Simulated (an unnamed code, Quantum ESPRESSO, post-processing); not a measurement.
# Band offsets of the AlP/GaP(110) superlattice, 5 + 5 layers, a = 5.4 Å, part 6 of 7

How do the band edges meet in the AlP/GaP(110) superlattice, 5 + 5 layers, a = 5.4 Å?

Quantum ESPRESSO 7.5; plane-wave DFT, LDA, GBRV ultrasoft pseudopotentials; cross-check by the unnamed code with PAW datasets.

So far. Step 3 (SCF with pw.x of bulk AlP): The run needed 8 iterations to bring the estimated error under 1e-07 Ry. Step 11 (Ground state of the superlattice): The run needed 22 iterations to bring the estimated error under 1e-07 Ry; the largest force on any atom, held or free, is 0.08 eV/Å.

### Step 14. Projected density of states

Projections on atomic orbitals tell which layers and orbitals hold the states near the zero of energy.

The input, pdos.in:

```
&projwfc
  prefix = 'ab'
  outdir = './out'
  filpdos = 'pdos'
  Emin = 4.242
  Emax = 11.242
  DeltaE = 0.05
  ngauss = 0
  degauss = 0.006
/
```

Command:

```bash
> OMP_NUM_THREADS=1 mpirun -n 4 projwfc.x -in pdos.in > pdos.out
```

Numbers of over 12 decimals in the logs are rounded to 6 here.

Log:

```text
[banner, memory and clock lines left out]
Program PROJWFC v.7.5 starts

          URL

     ./out/ab.save/

     IMPORTANT: XC functional enforced from input :
     Exchange-correlation= PZ
                           (   1   1   0   0   0   0   0)
     Any further DFT definition will be discarded
     Please, verify this is what you really want

     Gaussian broadening (read from input): ngauss,degauss=   0    0.006000

     Calling projwave ....
     one sub-group per band group will be used

     linear algebra parallelized on   4 procs

  Problem Sizes
  natomwfc =          120
  nx       =           60
  nbnd     =           96
  nkstot   =           20
  npwx     =         2869
  nkb      =          315

     Atomic states used for projection
     (read from pseudopotential files):

     state #   1: atom   1 (Al ), wfc  1 (l=0 m= 1)
     state #   2: atom   1 (Al ), wfc  2 (l=1 m= 1)
     state #   3: atom   1 (Al ), wfc  2 (l=1 m= 2)
     state #   4: atom   1 (Al ), wfc  2 (l=1 m= 3)
     state #   5: atom   2 (P  ), wfc  1 (l=0 m= 1)
     state #   6: atom   2 (P  ), wfc  2 (l=1 m= 1)
     state #   7: atom   2 (P  ), wfc  2 (l=1 m= 2)
     state #   8: atom   2 (P  ), wfc  2 (l=1 m= 3)
     state #   9: atom   3 (Al ), wfc  1 (l=0 m= 1)
     state #  10: atom   3 (Al ), wfc  2 (l=1 m= 1)
     state #  11: atom   3 (Al ), wfc  2 (l=1 m= 2)
     state #  12: atom   3 (Al ), wfc  2 (l=1 m= 3)
     state #  13: atom   4 (P  ), wfc  1 (l=0 m= 1)
     state #  14: atom   4 (P  ), wfc  2 (l=1 m= 1)
     state #  15: atom   4 (P  ), wfc  2 (l=1 m= 2)
     state #  16: atom   4 (P  ), wfc  2 (l=1 m= 3)
     state #  17: atom   5 (Al ), wfc  1 (l=0 m= 1)
     state #  18: atom   5 (Al ), wfc  2 (l=1 m= 1)
     state #  19: atom   5 (Al ), wfc  2 (l=1 m= 2)
     state #  20: atom   5 (Al ), wfc  2 (l=1 m= 3)
     state #  21: atom   6 (P  ), wfc  1 (l=0 m= 1)
     state #  22: atom   6 (P  ), wfc  2 (l=1 m= 1)
     state #  23: atom   6 (P  ), wfc  2 (l=1 m= 2)
     state #  24: atom   6 (P  ), wfc  2 (l=1 m= 3)
     state #  25: atom   7 (Al ), wfc  1 (l=0 m= 1)
     state #  26: atom   7 (Al ), wfc  2 (l=1 m= 1)
     state #  27: atom   7 (Al ), wfc  2 (l=1 m= 2)
     state #  28: atom   7 (Al ), wfc  2 (l=1 m= 3)
     state #  29: atom   8 (P  ), wfc  1 (l=0 m= 1)
     state #  30: atom   8 (P  ), wfc  2 (l=1 m= 1)
     state #  31: atom   8 (P  ), wfc  2 (l=1 m= 2)
     state #  32: atom   8 (P  ), wfc  2 (l=1 m= 3)
     state #  33: atom   9 (Al ), wfc  1 (l=0 m= 1)
     state #  34: atom   9 (Al ), wfc  2 (l=1 m= 1)
     state #  35: atom   9 (Al ), wfc  2 (l=1 m= 2)
     state #  36: atom   9 (Al ), wfc  2 (l=1 m= 3)
     state #  37: atom  10 (P  ), wfc  1 (l=0 m= 1)
     state #  38: atom  10 (P  ), wfc  2 (l=1 m= 1)
     state #  39: atom  10 (P  ), wfc  2 (l=1 m= 2)
     state #  40: atom  10 (P  ), wfc  2 (l=1 m= 3)
     state #  41: atom  11 (Ga ), wfc  1 (l=1 m= 1)
     state #  42: atom  11 (Ga ), wfc  1 (l=1 m= 2)
     state #  43: atom  11 (Ga ), wfc  1 (l=1 m= 3)
     state #  44: atom  11 (Ga ), wfc  2 (l=2 m= 1)
     state #  45: atom  11 (Ga ), wfc  2 (l=2 m= 2)
     state #  46: atom  11 (Ga ), wfc  2 (l=2 m= 3)
     state #  47: atom  11 (Ga ), wfc  2 (l=2 m= 4)
     state #  48: atom  11 (Ga ), wfc  2 (l=2 m= 5)
     state #  49: atom  11 (Ga ), wfc  3 (l=0 m= 1)
     state #  50: atom  11 (Ga ), wfc  4 (l=1 m= 1)
     state #  51: atom  11 (Ga ), wfc  4 (l=1 m= 2)
     state #  52: atom  11 (Ga ), wfc  4 (l=1 m= 3)
     state #  53: atom  12 (P  ), wfc  1 (l=0 m= 1)
     state #  54: atom  12 (P  ), wfc  2 (l=1 m= 1)
     state #  55: atom  12 (P  ), wfc  2 (l=1 m= 2)
     state #  56: atom  12 (P  ), wfc  2 (l=1 m= 3)
     state #  57: atom  13 (Ga ), wfc  1 (l=1 m= 1)
     state #  58: atom  13 (Ga ), wfc  1 (l=1 m= 2)
     state #  59: atom  13 (Ga ), wfc  1 (l=1 m= 3)
     state #  60: atom  13 (Ga ), wfc  2 (l=2 m= 1)
     state #  61: atom  13 (Ga ), wfc  2 (l=2 m= 2)
     state #  62: atom  13 (Ga ), wfc  2 (l=2 m= 3)
     state #  63: atom  13 (Ga ), wfc  2 (l=2 m= 4)
     state #  64: atom  13 (Ga ), wfc  2 (l=2 m= 5)
     state #  65: atom  13 (Ga ), wfc  3 (l=0 m= 1)
     state #  66: atom  13 (Ga ), wfc  4 (l=1 m= 1)
     state #  67: atom  13 (Ga ), wfc  4 (l=1 m= 2)
     state #  68: atom  13 (Ga ), wfc  4 (l=1 m= 3)
     state #  69: atom  14 (P  ), wfc  1 (l=0 m= 1)
     state #  70: atom  14 (P  ), wfc  2 (l=1 m= 1)
     state #  71: atom  14 (P  ), wfc  2 (l=1 m= 2)
     state #  72: atom  14 (P  ), wfc  2 (l=1 m= 3)
     state #  73: atom  15 (Ga ), wfc  1 (l=1 m= 1)
     state #  74: atom  15 (Ga ), wfc  1 (l=1 m= 2)
     state #  75: atom  15 (Ga ), wfc  1 (l=1 m= 3)
     state #  76: atom  15 (Ga ), wfc  2 (l=2 m= 1)
     state #  77: atom  15 (Ga ), wfc  2 (l=2 m= 2)
     state #  78: atom  15 (Ga ), wfc  2 (l=2 m= 3)
     state #  79: atom  15 (Ga ), wfc  2 (l=2 m= 4)
     state #  80: atom  15 (Ga ), wfc  2 (l=2 m= 5)
     state #  81: atom  15 (Ga ), wfc  3 (l=0 m= 1)
     state #  82: atom  15 (Ga ), wfc  4 (l=1 m= 1)
     state #  83: atom  15 (Ga ), wfc  4 (l=1 m= 2)
     state #  84: atom  15 (Ga ), wfc  4 (l=1 m= 3)
     state #  85: atom  16 (P  ), wfc  1 (l=0 m= 1)
     state #  86: atom  16 (P  ), wfc  2 (l=1 m= 1)
     state #  87: atom  16 (P  ), wfc  2 (l=1 m= 2)
     state #  88: atom  16 (P  ), wfc  2 (l=1 m= 3)
     state #  89: atom  17 (Ga ), wfc  1 (l=1 m= 1)
     state #  90: atom  17 (Ga ), wfc  1 (l=1 m= 2)
     state #  91: atom  17 (Ga ), wfc  1 (l=1 m= 3)
     state #  92: atom  17 (Ga ), wfc  2 (l=2 m= 1)
     state #  93: atom  17 (Ga ), wfc  2 (l=2 m= 2)
     state #  94: atom  17 (Ga ), wfc  2 (l=2 m= 3)
     state #  95: atom  17 (Ga ), wfc  2 (l=2 m= 4)
     state #  96: atom  17 (Ga ), wfc  2 (l=2 m= 5)
     state #  97: atom  17 (Ga ), wfc  3 (l=0 m= 1)
     state #  98: atom  17 (Ga ), wfc  4 (l=1 m= 1)
     state #  99: atom  17 (Ga ), wfc  4 (l=1 m= 2)
     state # 100: atom  17 (Ga ), wfc  4 (l=1 m= 3)
     state # 101: atom  18 (P  ), wfc  1 (l=0 m= 1)
     state # 102: atom  18 (P  ), wfc  2 (l=1 m= 1)
     state # 103: atom  18 (P  ), wfc  2 (l=1 m= 2)
     state # 104: atom  18 (P  ), wfc  2 (l=1 m= 3)
     state # 105: atom  19 (Ga ), wfc  1 (l=1 m= 1)
     state # 106: atom  19 (Ga ), wfc  1 (l=1 m= 2)
     state # 107: atom  19 (Ga ), wfc  1 (l=1 m= 3)
     state # 108: atom  19 (Ga ), wfc  2 (l=2 m= 1)
     state # 109: atom  19 (Ga ), wfc  2 (l=2 m= 2)
     state # 110: atom  19 (Ga ), wfc  2 (l=2 m= 3)
     state # 111: atom  19 (Ga ), wfc  2 (l=2 m= 4)
     state # 112: atom  19 (Ga ), wfc  2 (l=2 m= 5)
     state # 113: atom  19 (Ga ), wfc  3 (l=0 m= 1)
     state # 114: atom  19 (Ga ), wfc  4 (l=1 m= 1)
     state # 115: atom  19 (Ga ), wfc  4 (l=1 m= 2)
     state # 116: atom  19 (Ga ), wfc  4 (l=1 m= 3)
     state # 117: atom  20 (P  ), wfc  1 (l=0 m= 1)
     state # 118: atom  20 (P  ), wfc  2 (l=1 m= 1)
     state # 119: atom  20 (P  ), wfc  2 (l=1 m= 2)
     state # 120: atom  20 (P  ), wfc  2 (l=1 m= 3)

[... projections of each state ...]
Lowdin Charges:

     Atom #   1: total charge =   2.6348, s =  0.8447,
     Atom #   1: total charge =   2.6348, p =  1.7900, pz=  0.5984, px=  0.5947, py=  0.5969,
     Atom #   1: total charge =   2.6348, d =  0.0000, dz2=  0.0000, dxz=  0.0000, dyz=  0.0000, dx2-y2=  0.0000, dxy=  0.0000,
     Atom #   2: total charge =   5.2523, s =  1.3546,
     Atom #   2: total charge =   5.2523, p =  3.8977, pz=  1.2693, px=  1.2970, py=  1.3314,
     Atom #   2: total charge =   5.2523, d =  0.0000, dz2=  0.0000, dxz=  0.0000, dyz=  0.0000, dx2-y2=  0.0000, dxy=  0.0000,
     Atom #   3: total charge =   2.6160, s =  0.8378,
     Atom #   3: total charge =   2.6160, p =  1.7782, pz=  0.5948, px=  0.5912, py=  0.5922,
     Atom #   3: total charge =   2.6160, d =  0.0000, dz2=  0.0000, dxz=  0.0000, dyz=  0.0000, dx2-y2=  0.0000, dxy=  0.0000,
     Atom #   4: total charge =   5.3340, s =  1.3436,
     Atom #   4: total charge =   5.3340, p =  3.9903, pz=  1.3331, px=  1.3285, py=  1.3287,
     Atom #   4: total charge =   5.3340, d =  0.0000, dz2=  0.0000, dxz=  0.0000, dyz=  0.0000, dx2-y2=  0.0000, dxy=  0.0000,
     Atom #   5: total charge =   2.6125, s =  0.8363,
     Atom #   5: total charge =   2.6125, p =  1.7762, pz=  0.5937, px=  0.5902, py=  0.5923,
     Atom #   5: total charge =   2.6125, d =  0.0000, dz2=  0.0000, dxz=  0.0000, dyz=  0.0000, dx2-y2=  0.0000, dxy=  0.0000,
     Atom #   6: total charge =   5.3323, s =  1.3436,
     Atom #   6: total charge =   5.3323, p =  3.9888, pz=  1.3329, px=  1.3275, py=  1.3284,
     Atom #   6: total charge =   5.3323, d =  0.0000, dz2=  0.0000, dxz=  0.0000, dyz=  0.0000, dx2-y2=  0.0000, dxy=  0.0000,
     Atom #   7: total charge =   2.6161, s =  0.8378,
     Atom #   7: total charge =   2.6161, p =  1.7783, pz=  0.5948, px=  0.5912, py=  0.5922,
     Atom #   7: total charge =   2.6161, d =  0.0000, dz2=  0.0000, dxz=  0.0000, dyz=  0.0000, dx2-y2=  0.0000, dxy=  0.0000,
     Atom #   8: total charge =   5.3340, s =  1.3437,
     Atom #   8: total charge =   5.3340, p =  3.9904, pz=  1.3331, px=  1.3285, py=  1.3287,
     Atom #   8: total charge =   5.3340, d =  0.0000, dz2=  0.0000, dxz=  0.0000, dyz=  0.0000, dx2-y2=  0.0000, dxy=  0.0000,
     Atom #   9: total charge =   2.6348, s =  0.8447,
     Atom #   9: total charge =   2.6348, p =  1.7900, pz=  0.5984, px=  0.5947, py=  0.5969,
     Atom #   9: total charge =   2.6348, d =  0.0000, dz2=  0.0000, dxz=  0.0000, dyz=  0.0000, dx2-y2=  0.0000, dxy=  0.0000,
     Atom #  10: total charge =   5.2522, s =  1.3546,
     Atom #  10: total charge =   5.2522, p =  3.8976, pz=  1.2693, px=  1.2970, py=  1.3314,
     Atom #  10: total charge =   5.2522, d =  0.0000, dz2=  0.0000, dxz=  0.0000, dyz=  0.0000, dx2-y2=  0.0000, dxy=  0.0000,
     Atom #  11: total charge =  18.9258, s =  1.0055,
     Atom #  11: total charge =  18.9258, p =  7.9334, pz=  2.6452, px=  2.6426, py=  2.6457,
     Atom #  11: total charge =  18.9258, d =  9.9869, dz2=  1.9971, dxz=  1.9967, dyz=  1.9985, dx2-y2=  1.9980, dxy=  1.9967,
     Atom #  12: total charge =   5.0907, s =  1.3832,
     Atom #  12: total charge =   5.0907, p =  3.7075, pz=  1.2725, px=  1.2330, py=  1.2019,
     Atom #  12: total charge =   5.0907, d =  0.0000, dz2=  0.0000, dxz=  0.0000, dyz=  0.0000, dx2-y2=  0.0000, dxy=  0.0000,
     Atom #  13: total charge =  18.9435, s =  1.0115,
     Atom #  13: total charge =  18.9435, p =  7.9453, pz=  2.6497, px=  2.6463, py=  2.6493,
     Atom #  13: total charge =  18.9435, d =  9.9867, dz2=  1.9971, dxz=  1.9966, dyz=  1.9984, dx2-y2=  1.9979, dxy=  1.9966,
     Atom #  14: total charge =   5.0141, s =  1.4013,
     Atom #  14: total charge =   5.0141, p =  3.6128, pz=  1.2070, px=  1.2016, py=  1.2042,
     Atom #  14: total charge =   5.0141, d =  0.0000, dz2=  0.0000, dxz=  0.0000, dyz=  0.0000, dx2-y2=  0.0000, dxy=  0.0000,
     Atom #  15: total charge =  18.9470, s =  1.0131,
     Atom #  15: total charge =  18.9470, p =  7.9472, pz=  2.6508, px=  2.6471, py=  2.6493,
     Atom #  15: total charge =  18.9470, d =  9.9867, dz2=  1.9971, dxz=  1.9967, dyz=  1.9984, dx2-y2=  1.9979, dxy=  1.9966,
     Atom #  16: total charge =   5.0159, s =  1.4014,
     Atom #  16: total charge =   5.0159, p =  3.6145, pz=  1.2071, px=  1.2029, py=  1.2045,
     Atom #  16: total charge =   5.0159, d =  0.0000, dz2=  0.0000, dxz=  0.0000, dyz=  0.0000, dx2-y2=  0.0000, dxy=  0.0000,
     Atom #  17: total charge =  18.9434, s =  1.0115,
     Atom #  17: total charge =  18.9434, p =  7.9453, pz=  2.6497, px=  2.6463, py=  2.6493,
     Atom #  17: total charge =  18.9434, d =  9.9867, dz2=  1.9971, dxz=  1.9966, dyz=  1.9984, dx2-y2=  1.9979, dxy=  1.9966,
     Atom #  18: total charge =   5.0140, s =  1.4013,
     Atom #  18: total charge =   5.0140, p =  3.6127, pz=  1.2069, px=  1.2016, py=  1.2042,
     Atom #  18: total charge =   5.0140, d =  0.0000, dz2=  0.0000, dxz=  0.0000, dyz=  0.0000, dx2-y2=  0.0000, dxy=  0.0000,
     Atom #  19: total charge =  18.9259, s =  1.0055,
     Atom #  19: total charge =  18.9259, p =  7.9335, pz=  2.6452, px=  2.6426, py=  2.6457,
     Atom #  19: total charge =  18.9259, d =  9.9869, dz2=  1.9971, dxz=  1.9967, dyz=  1.9985, dx2-y2=  1.9980, dxy=  1.9967,
     Atom #  20: total charge =   5.0907, s =  1.3832,
     Atom #  20: total charge =   5.0907, p =  3.7075, pz=  1.2725, px=  1.2331, py=  1.2019,
     Atom #  20: total charge =   5.0907, d =  0.0000, dz2=  0.0000, dxz=  0.0000, dyz=  0.0000, dx2-y2=  0.0000, dxy=  0.0000,
     Spilling Parameter:   0.0029
```

Read from the output:

- spilling of the projection: 0.0029

The density of states has structure finer than the step of the table below, so its rows give means over 0.25 eV, whole bins alone (the curve runs from -3.00 to 2.55 eV). Peaks (eV: height): -2.650: 14.9, -2.400: 20.2, -1.800: 15.7, 1.500: 9.35, 2.150: 17.5, 2.500: 15.8.

Gaussian width 0.006 Ry; cut where the computed bands begin to run out. Table of density of states by energy, zero at the Fermi level; means over each step:

| energy (eV) | density of states (states/eV a cell) |
| --- | --- |
| -2.75 | 13.7 |
| -2.50 | 15.0 |
| -2.25 | 14.1 |
| -2.00 | 10.6 |
| -1.75 | 13.3 |
| -1.50 | 8.57 |
| -1.25 | 4.68 |
| -1.00 | 3.63 |
| -0.75 | 1.32 |
| -0.50 | 0.165 |
| -0.25 | 1.5e-4 |
| 0.00 | 0 |
| 0.25 | 5.5e-5 |
| 0.50 | 0.159 |
| 0.75 | 1.25 |
| 1.00 | 2.36 |
| 1.25 | 3.66 |
| 1.50 | 7.10 |
| 1.75 | 7.27 |
| 2.00 | 12.7 |
| 2.25 | 14.1 |

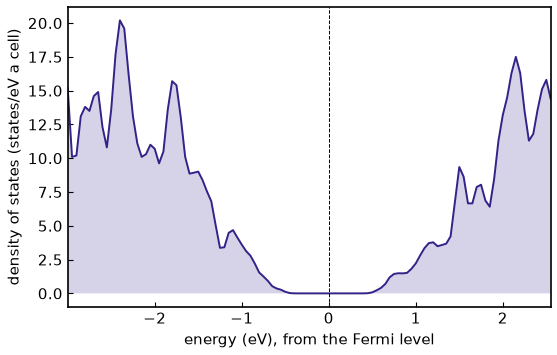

Density of states, plotted against energy.

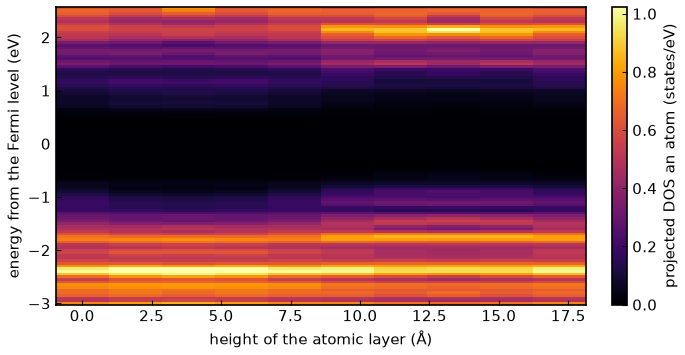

Projected DOS an atom over height of the atomic layer and energy from the Fermi level. Columns are the atomic layers from the bottom up.

Löwdin valence electrons by atom:

| atom | Löwdin valence electrons (e) |
| --- | --- |
| Al1 | 2.6 |
| P2 | 5.3 |
| Al3 | 2.6 |
| P4 | 5.3 |
| Al5 | 2.6 |
| P6 | 5.3 |
| Al7 | 2.6 |
| P8 | 5.3 |
| Al9 | 2.6 |
| P10 | 5.3 |
| Ga11 | 18.9 |
| P12 | 5.1 |
| Ga13 | 18.9 |
| P14 | 5.0 |
| Ga15 | 18.9 |
| P16 | 5.0 |
| Ga17 | 18.9 |
| P18 | 5.0 |
| Ga19 | 18.9 |
| P20 | 5.1 |

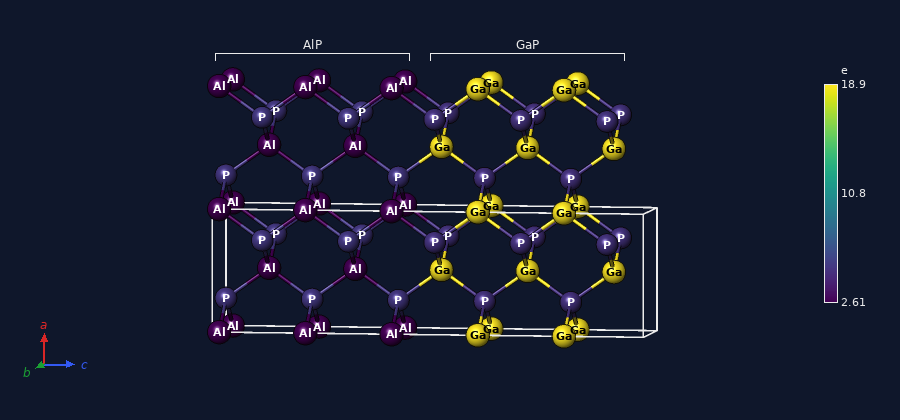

Atoms coloured by Löwdin valence electrons. 2×1×1 cells are drawn. Some periodic images of atoms are drawn too.

The atomic orbitals miss 0.3 % of the occupied states; for empty states the projections can miss much more.

### Step 15. The line-up

Each edge is taken over its own crystal's mean potential and then placed on the mean potential of those layers in the superlattice:

| crystal | valence top − mean (eV) | conduction bottom − mean (eV) | mean in the superlattice (eV) |
| --- | --- | --- | --- |
| AlP | 4.134 | 5.513 | 2.104 |
| GaP | 4.780 | 6.171 | 1.985 |

Valence offset = (4.780 + 1.985) − (4.134 + 2.104) = 0.527 eV; conduction offset = 0.539 eV.

### Step 16. Cross-check with the unnamed code of bulk AlP

A second code with its own PAW datasets, on the same atoms.

Level of this step: plane-wave DFT, LDA, unnamed-code PAW (unnamed code).

The input, input.yaml:

```yaml
crystal:
  lattice:
    - [5.4, 0.0, 0.0]
    - [0.0, 3.8183766184, 0.0]
    - [0.0, 0.0, 3.8183766184]
  atoms:
    - { symbol: Al, position: [0.0, 0.0, 0.0] }
    - { symbol: P, position: [0.25, 0.5, 0.0] }
    - { symbol: Al, position: [0.5, 0.5, 0.5] }
    - { symbol: P, position: [0.75, 0.0, 0.5] }
kpoints:
  mp_grid: { grid: [6, 8, 8] }
hamiltonian:
  xc: lda
scf:
  occupations: { method: fermi_dirac, width: 0.02 }
  convergence: { dr2_threshold: 1.0e-08 }
output:
  eigenvalues: true
checkpoint:
  write: az.a.run
  compress: false
  write_wavefunctions: false
```

Command:

```bash
> dft run input.yaml --threads 4 --pin off --max-ram 8192MiB --backend cpu --events-out ev --progress --plain --runs-dir out
```

Log:

```text
[...]
Crystal: 4 atoms, lattice volume = 78.732 Å³
Basis set: ecut = 420 eV, 1523 PW (Γ)
Bands: 12, of which v1, the nominal top of the filled ones, is band 8 counted from 1 (7 counted from 0)
Symmetry: 16 space group operations
[...]
k-points: 60 of 384 (time reversal used)
[...]
SCF iter   1: F=—  HF=-2480.080853 eV  |F-HF|=—  |Δ(HF+E_count)|=         —  Δρ=4.30e-3  dr2=1.44e-2  ethr=1.77e-3  ⟨swp⟩=8.0  Hψ=5919  notcnv=0
[...]
SCF iter   6: F=-2480.076197 eV  HF=-2480.076197 eV  |F-HF|=1.11e-10  |Δ(HF+E_count)|=   2.53e-9  Δρ=4.15e-7  dr2=1.33e-10  ethr=6.25e-11  ⟨swp⟩=4.2  Hψ=2805  notcnv=0
SCF 1 converged in 6 iterations: F = -2480.076197 eV  dr2 = 1.33e-10
[...]
SCF converged after 6 iterations
Free energy (F): -2480.076197 eV
[...]
Internal energy: -2480.076197 eV  (E = F + TS)
E sigma→0 (E₀):  -2480.076197 eV
Fermi energy:    5.883064 eV
[...]
--- Band table (eV; the first three rows and the last of 60) ---
  k-point 0: bands = [... 4 lower, 3.0057, 5.1884, 5.1885, 5.1885, 6.5715, 7.5106, 8.5789, 9.7096]
  k-point 1: bands = [... 4 lower, 3.1047, 4.3613, 4.8954, 5.1619, 6.9656, 8.2762, 9.0801, 9.6945]
  k-point 2: bands = [... 4 lower, 2.9501, 3.3900, 4.1275, 5.0435, 7.4663, 9.4913, 9.8565, 10.1522]
  k-point 59: bands = [... 4 lower, 1.8546, 1.8546, 2.2304, 2.2304, 9.4118, 9.4118, 11.1900, 11.1900]
```

The job ended after 1.6 s (4 threads; peak memory 0.37 GiB; 5.7 s of CPU time).

Read from the output:

* free energy: -2480.0762 eV
* Fermi energy: 5.883 eV
* gap by band count: 1.383 eV
* symmetry operations: 16

### Step 17. The same in the unnamed code of bulk GaP

input.yaml, the sections that differ from step 16:

```yaml
crystal:
  lattice:
    - [5.4, 0.0, 0.0]
    - [0.0, 3.8183766184, 0.0]
    - [0.0, 0.0, 3.8183766184]
  atoms:
    - { symbol: Ga, position: [0.0, 0.0, 0.0] }
    - { symbol: P, position: [0.25, 0.5, 0.0] }
    - { symbol: Ga, position: [0.5, 0.5, 0.5] }
    - { symbol: P, position: [0.75, 0.0, 0.5] }
checkpoint:
  write: az.b.run
  compress: false
  write_wavefunctions: false
# kpoints, hamiltonian, scf, output: as in step 16
```

Log:

```text
[...]
Crystal: 4 atoms, lattice volume = 78.732 Å³
Basis set: ecut = 420 eV, 1523 PW (Γ)
Bands: 22, of which v1, the nominal top of the filled ones, is band 18 counted from 1 (17 counted from 0)
Symmetry: 16 space group operations
[...]
k-points: 60 of 384 (time reversal used)
[...]
SCF iter   1: F=—  HF=-8867.547538 eV  |F-HF|=—  |Δ(HF+E_count)|=         —  Δρ=6.63e-3  dr2=3.29e-2  ethr=1.77e-3  ⟨swp⟩=6.9  Hψ=6837  notcnv=0
[...]
SCF iter   7: F=-8867.534396 eV  HF=-8867.534396 eV  |F-HF|=6.28e-9  |Δ(HF+E_count)|=   1.00e-7  Δρ=2.95e-6  dr2=6.02e-9  ethr=2.78e-11  ⟨swp⟩=3.2  Hψ=5389  notcnv=0
SCF 1 converged in 7 iterations: F = -8867.534396 eV  dr2 = 6.02e-9
[...]
SCF converged after 7 iterations
Free energy (F): -8867.534396 eV
[...]
Internal energy: -8867.534396 eV  (E = F + TS)
E sigma→0 (E₀):  -8867.534396 eV
Fermi energy:    7.896747 eV
[...]
--- Band table (eV; the first three rows and the last of 60) ---
  k-point 0: bands = [... 14 lower, 4.3904, 7.1973, 7.1976, 7.1976, 8.6391, 8.8493, 9.0384, 10.9769]
  k-point 1: bands = [... 14 lower, 4.5052, 6.0323, 6.7746, 7.1343, 8.8530, 9.7243, 9.8082, 11.0390]
  k-point 2: bands = [... 14 lower, 4.3524, 4.8362, 5.7629, 6.9147, 9.2121, 10.2135, 11.3981, 11.4961]
  k-point 59: bands = [... 14 lower, 3.4434, 3.4434, 3.5870, 3.5870, 11.7950, 11.7950, 12.0809, 12.0809]
```

Run time: 2.6 s. Hardware: 4 threads; peak memory 0.36 GiB; 9.8 s of CPU time.

Numbers from this step:

```
free energy       : -8867.5344 eV
Fermi energy      : 7.897 eV
gap by band count : 1.394 eV
```

### Step 18. Offsets by the unnamed code's align-bands

Level of this step: band offsets by dft align-bands; plane-wave DFT, LDA, unnamed-code PAW (unnamed code).

The input, align.yaml:

```yaml
offset:
  left:
    bulk: { run: az.a.run }
    window: [1.909188309204, 5.727564927611]
    period: 3.818376618407
  right:
    bulk: { run: az.b.run }
    window: [11.45512985522, 15.27350647363]
    period: 3.818376618407
  interface: { run: relax.run, axis: 3 }
```

Command:

```bash
> dft align-bands align.yaml -- --threads 4 --pin off
```

Log:

```text
valence offset +0.542 eV, conduction offset +0.550 eV (right less left)
  left: levels by lda on the potential of lda; from 1.91 to 5.73 Å its average varies by 0.0029 eV and climbs by +0.0000; the bulk's density to 0.00 %
  right: levels by lda on the potential of lda; from 11.46 to 15.27 Å its average varies by 0.0012 eV and climbs by -0.0000; the bulk's density to 0.00 %
  line-up -0.1990 eV
```

Elapsed: 17 s, on 4 threads.

Read from the output:

| Quantity | Value |
| --- | --- |
| valence offset | 0.5416 eV |
| conduction offset | 0.5498 eV |
| step of the mean potential | -0.1990 eV |
| first crystal's valence top on the superlattice's zero | 5.920 eV |
| first crystal's conduction bottom on that zero | 7.303 eV |
| second crystal's valence top on the superlattice's zero | 6.462 eV |
| second crystal's conduction bottom on that zero | 7.853 eV |

The step of the mean potential differs from pw.x's, since each set of potentials has its own local parts; only the offsets compare.

### Step 19. All levels side by side

All levels:

| level | valence offset (eV) | conduction offset (eV) | CPU time (s) |
| --- | --- | --- | --- |
| QE LDA GBRV ultrasoft | 0.5272 | 0.5391 | – |
| unnamed-code LDA PAW | 0.5416 | 0.5498 | 119.2 |

The times are CPU seconds on a shared host, for the superlattice and both crystals; the unnamed code's time holds its run of the superlattice.

[end of part 6 of 7]

[Logs are printed without paths, hosts, clocks, repeated set-up lines and the standing remarks that a program may print on its own settings, such as how far it seeks lower states.]

[Hosts, paths, dates, database ids (printed as entryN), source tags and the programs' standing remarks are cut or masked in the printed files.]

[Maps of the electrostatic potential energy from the unnamed code leave out the sawtooth potential of an applied field or a dipole correction, so their vacuum need not be flat; planar profiles and work functions include it.]
